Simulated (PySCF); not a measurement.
**C3H5NSi (SMILES C#C[SiH2]N=C) at PBE/aug-cc-pVDZ**

What is the vertical ionisation energy of C3H5NSi at PBE/aug-cc-pVDZ? 

Program for the calculation: PySCF 2.14.0.

## (1) The system as given

C3H5NSi has 10 atoms, charge 0, and is taken as a singlet. SMILES: `C#C[SiH2]N=C`. Geometry: relaxed at GFN2-xTB. This is one conformer, not always the lowest.

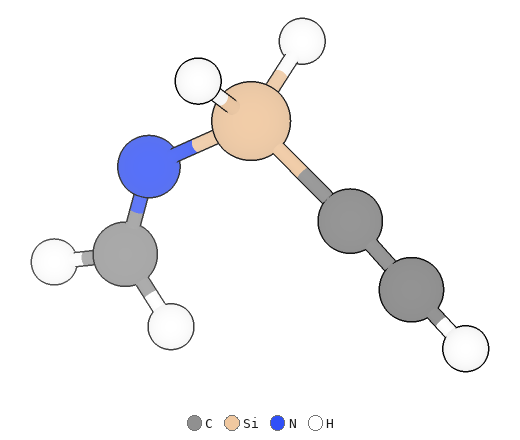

Viewed from a chosen angle; carbon grey, silicon light orange, nitrogen blue, hydrogen white.

## (2) A single-point energy at PBE/aug-cc-pVDZ

input.py reads:

```python
# C#C[SiH2]N=C
from pyscf import gto, dft

mol = gto.M(
    atom='''
C      0.878710    -0.733590     2.284600
C      0.567370    -0.872850     1.131300
Si     0.070000    -0.986000    -0.653650
N     -0.528930     0.472050    -1.359800
C     -0.718360     1.627670    -0.935920
H      1.158840    -0.630260     3.294070
H      1.250060    -1.302120    -1.457200
H     -1.047390    -1.920310    -0.782290
H     -1.116240     2.385300    -1.608710
H     -0.514070     1.960110     0.087590
''',
    basis='aug-cc-pvdz',
    verbose=3,
    max_memory=1860,
    charge=0,
)

mf = dft.RKS(mol, xc='pbe')
mf.grids.level = 0
mf.conv_tol = 1e-10
mf.kernel()
if not mf.converged:
    mf = mf.newton().run(mf.mo_coeff, mf.mo_occ)

energy = mf.e_tot
print('E(%s) = %.9f' % ('PBE', energy))
```

Command:

```bash
$ OMP_NUM_THREADS=1 python input.py
```

The program printed:

```text
converged SCF energy = -461.107441576684
E(PBE) = -461.107441577
```

Wall time 7.2 s (1 thread of Arm Neoverse V1, shared host); peak memory 0.85 GiB.

## (3) The doublet cation

input.py: that of step 2 with these lines changed.

```diff
@@ -1,2 +1 @@
-# C#C[SiH2]N=C
 from pyscf import gto, dft
@@ -17,8 +16,9 @@
     basis='aug-cc-pvdz',
-    verbose=3,
+    spin=1,
     max_memory=1860,
-    charge=0,
+    verbose=4,
+    charge=1,
 )
 
-mf = dft.RKS(mol, xc='pbe')
+mf = dft.UKS(mol, xc='pbe')
 mf.grids.level = 0
@@ -29,3 +29,3 @@
 
-energy = mf.e_tot
-print('E(%s) = %.9f' % ('PBE', energy))
+e_tot = mf.e_tot
+print(f'total energy: {e_tot:.8f} hartree')
```

Command:

```bash
$ OMP_NUM_THREADS=1 python input.py
```

The program printed:

```text
PySCF version 2.14.0

[INPUT] num. atoms = 10
[INPUT] num. electrons = 43
[INPUT] charge = 1
[INPUT] spin (= nelec alpha-beta = 2S) = 1
[INPUT] symmetry False subgroup None
[INPUT] Mole.unit = angstrom
[INPUT] Symbol           X                Y                Z      unit          X                Y                Z       unit  Magmom
[INPUT]  1 C      0.878710000000  -0.733590000000   2.284600000000 AA    1.660521242917  -1.386284187720   4.317268304181 Bohr   0.0
[INPUT]  2 C      0.567370000000  -0.872850000000   1.131300000000 AA    1.072173911294  -1.649447447827   2.137847164720 Bohr   0.0
[INPUT]  3 Si     0.070000000000  -0.986000000000  -0.653650000000 AA    0.132280828720  -1.863269958821  -1.235219481322 Bohr   0.0
[INPUT]  4 N     -0.528930000000   0.472050000000  -1.359800000000 AA   -0.999532839066   0.892045217101  -2.569649584184 Bohr   0.0
[INPUT]  5 C     -0.718360000000   1.627670000000  -0.935920000000 AA   -1.357503658843   3.075850521171  -1.768632474503 Bohr   0.0
[INPUT]  6 H      1.158840000000  -0.630260000000   3.294070000000 AA    2.189890222191  -1.191018787268   6.224890135146 Bohr   0.0
[INPUT]  7 H      1.250060000000  -1.302120000000  -1.457200000000 AA    2.362271039274  -2.460650181319  -2.753708908716 Bohr   0.0
[INPUT]  8 H     -1.047390000000  -1.920310000000  -0.782290000000 AA   -1.979280245608  -3.628859974264  -1.478313849986 Bohr   0.0
[INPUT]  9 H     -1.116240000000   2.385300000000  -1.608710000000 AA   -2.109387889285   4.507563724925  -3.040021313849 Bohr   0.0
[INPUT] 10 H     -0.514070000000   1.960110000000   0.087590000000 AA   -0.971451508855   3.704071074021   0.165521111251 Bohr   0.0

nuclear repulsion = 185.860780624766
number of shells = 65
number of NR pGTOs = 245
number of NR cGTOs = 164
basis = aug-cc-pvdz
ecp = {}

[... 106 lines left out ...]
converged SCF energy = -460.77799260297  <S^2> = 0.75518272  2S+1 = 2.005176
total energy: -460.77799260 hartree
```

It took 9.9 s on 1 thread of Arm Neoverse V1, shared host; peak memory 0.86 GiB.

## (4) Results

Level: PBE/aug-cc-pVDZ.

| quantity | value |
| --- | --- |
| singlet C3H5NSi: total energy | -461.10744 Eh |
| singlet C3H5NSi: dipole moment | 1.49 D |
| singlet C3H5NSi: HOMO energy | -5.76 eV |
| singlet C3H5NSi: LUMO energy | -2.05 eV |
| singlet C3H5NSi: HOMO–LUMO gap | 3.71 eV |
| doublet cation: total energy | -460.77799 Eh |
| doublet cation: HOMO energy (highest over α and β) | -12.21 eV |
| doublet cation: LUMO energy (lowest over α and β) | -12.00 eV |
| doublet cation: ⟨S²⟩ | 0.755 |
| vertical ionisation energy (to the doublet cation) | 8.965 eV |

In words: The vertical ionisation energy comes to 8.96 eV (207 kcal/mol). −ε(HOMO) before ionisation, 5.76 eV, is 3.20 eV below this ionisation energy.
